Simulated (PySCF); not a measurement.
**NMR shielding calculation of AsH3**

- system: AsH3 (arsine)
- method: GIAO PBE0/pcSseg-1 NMR shielding, non-relativistic, gas phase (PySCF 2.14.0)

The geometry comes from this level: PBE0-D3(BJ)/def2-SVP.

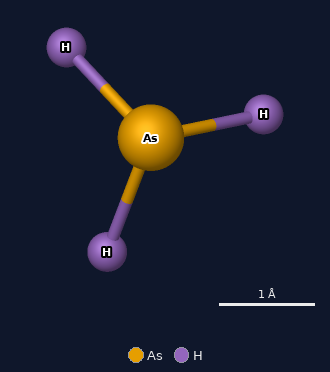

Figure 1. The structure as given in the input (ball-and-stick view, seen at a tilt).

The input:
```
{"job": {"kind": "nmr", "xc": "PBE0", "basis": "pcSseg-1", "pop": false}, "charge": 0, "multiplicity": 1}
As     0.010172    -0.009964     0.625351
H     -0.755597    -1.007525    -0.237281
H     -0.495331     1.170725    -0.196973
H      1.261454    -0.143613    -0.236158
```

The first line tells a small driver script what to run in PySCF; the rest is the geometry in Å.

Launched with:
```bash
OMP_NUM_THREADS=1 python <driver script> task.json out
```

Output:
```
coarse grid: 14752 points
cycle   1  E = -2237.1338557262  dE = -1.002e+00  |g| = 6.588e-01  |ddm| = 1.644e+00
cycle   2  E = -2237.1381501311  dE = -4.294e-03  |g| = 4.375e-01  |ddm| = 2.657e-01
cycle   3  E = -2237.1476124527  dE = -9.462e-03  |g| = 7.370e-02  |ddm| = 1.999e-01
cycle   4  E = -2237.1480459602  dE = -4.335e-04  |g| = 1.118e-02  |ddm| = 7.244e-02
cycle   5  E = -2237.1480822761  dE = -3.632e-05  |g| = 7.607e-04  |ddm| = 1.840e-02
cycle   6  E = -2237.1480824957  dE = -2.196e-07  |g| = 1.392e-04  |ddm| = 1.045e-03
final grid: 29192 points
cycle   7  E = -2237.1480928901  dE = -5.508e-09  |g| = 1.249e-04  |ddm| = 5.109e-04
cycle   8  E = -2237.1480928906  dE = -5.443e-10  |g| = 1.386e-04  |ddm| = 2.357e-04
cycle   9  E = -2237.1480928923  dE = -1.694e-09  |g| = 7.819e-06  |ddm| = 1.009e-04
cycle  10  E = -2237.1480928923  dE = -1.501e-11  |g| = 6.945e-07  |ddm| = 1.130e-05
```

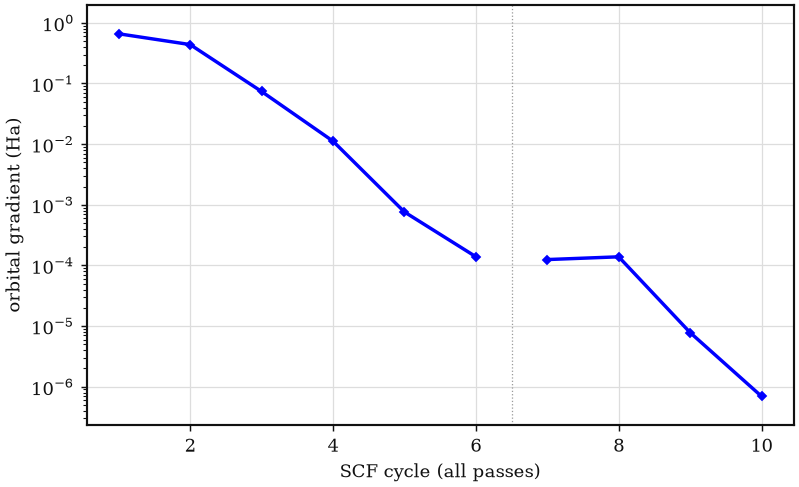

Figure 2. Convergence of the self-consistent field: orbital gradient against the SCF cycle. The dotted line marks the change from a coarse to the final integration grid. The first 6 cycles use a coarse grid, the final grid takes over at cycle 7, and the field converges after 10 cycles in all.

```
converged SCF energy = -2237.1480928923

GIAO shielding tensors (ppm)
atom      isotropic    diamagn.    paramagn.     s11        s22        s33       span
  0 As    1910.370    2876.010    -965.640   1825.297   1952.869   1952.945    127.648
  1 H       28.908      28.359       0.548     22.325     23.436     40.962     18.637
  2 H       28.907      28.357       0.550     22.325     23.436     40.962     18.637
  3 H       28.908      28.356       0.552     22.325     23.436     40.962     18.637
```

Results in brief:

| quantity | value |
| --- | --- |
| outcome | converged |
| total energy | −2237.148093 hartree |
| HOMO | −7.84 eV |
| LUMO | 0.75 eV |
| dipole moment | 0.48 D |
| isotropic shielding, As | 1910.4 ppm |
| isotropic shielding, H | 28.9 ppm |
| hardware | 1 CPU thread, shared host |
| wall time | 0.86 s |
| peak memory | 0.39 GiB |

Spin–orbit coupling is left out, which matters for the heavy atoms.

Hardware: one thread of Arm Neoverse V2. The machine was shared with other jobs.
